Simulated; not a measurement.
# Tl on the K site in KCl: how the atoms around it move

Tl on the K site in KCl, a crystal with space group Fm3̄m: charge state +1, in a supercell of 64 atoms whose total spin moment was set to 1 μB. The atoms were relaxed with LDA.

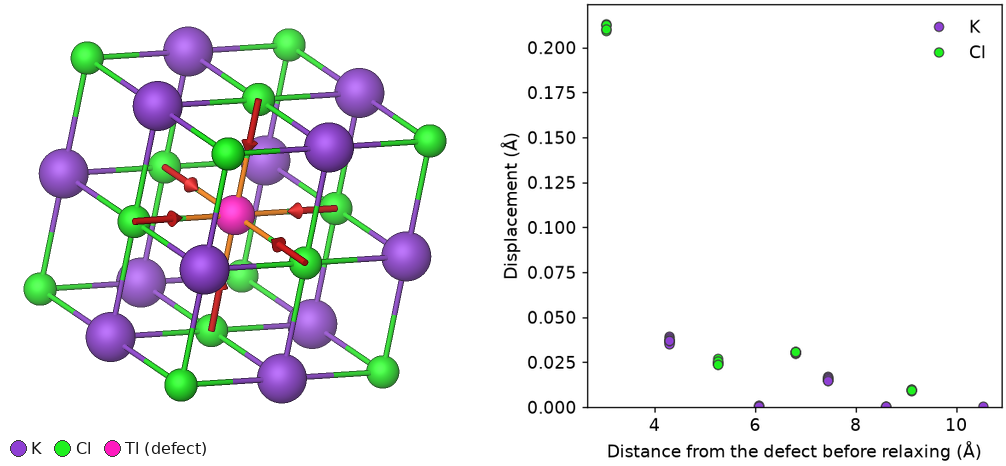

Left: the surroundings of the defect before relaxing, with arrows 7 times as long as the displacements. Right: how far each other atom moves.

The nearest neighbours of the Tl atom are six Cl. Their distance from it shrinks from 3.04 to 2.83 Å on average. The largest displacement of another atom is 0.21 Å; beyond 6.1 Å, half the shortest distance between a defect and its periodic image, no atom moves by more than 0.04 Å.

Run time: 2.3 min on 4 threads of Arm Neoverse V1, shared host (relaxation of atoms, LDA, spin-polarised, K31TlCl32, 64 atoms, charge +1, k-mesh 1×1×1, cutoff 420 eV).
